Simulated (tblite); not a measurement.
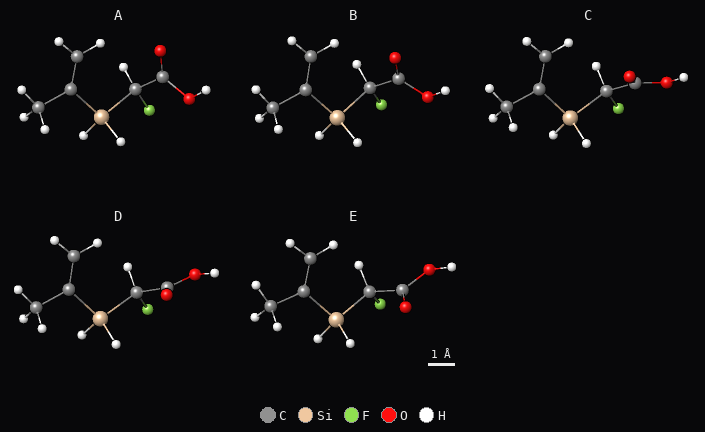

5 geometries from one relaxation of C₅H₉FO₂Si, in shuffled order. A ball-and-stick model, seen at a tilt.

All numbers below come from tblite 0.8.0, GFN2-xTB geometry optimisation, gas phase. 

Put them in the order of the run, from the start to the converged end.

E, D, C, B, A. They are steps 0, 35, 54, 82, 154, at +90.4 kJ/mol, +13.4 kJ/mol, +7.61 kJ/mol, +3.51 kJ/mol relative to the last. After 154 geometry steps the energy has fallen by 90.4 kJ/mol. The atom that moves furthest after the best rigid fit is an O atom (2.24 Å). By element the largest moves are O 2.24 Å, H 1.20 Å, C 0.52 Å, F 0.32 Å, Si 0.10 Å. Some distances before and after: C–Si 1.835 → 1.942 Å, C–O 1.279 → 1.206 Å, C–O 1.388 → 1.334 Å, C–H 1.123 → 1.089 Å. Among the angles between lasting bonds that change: C–O–H 123.4° → 110.4°, F–C–C 104.2° → 111.3°, C–Si–H 110.0° → 103.1°. Among other motions, groups turn about C–C by about 85°, C–Si by about 25°.

Cost: the GFN2-xTB geometry optimisation behind this (18 atoms in its input) took 1 s (wall time) on one thread of Arm Neoverse V2, with a peak memory of 0.18 GiB. The host was shared with other jobs.
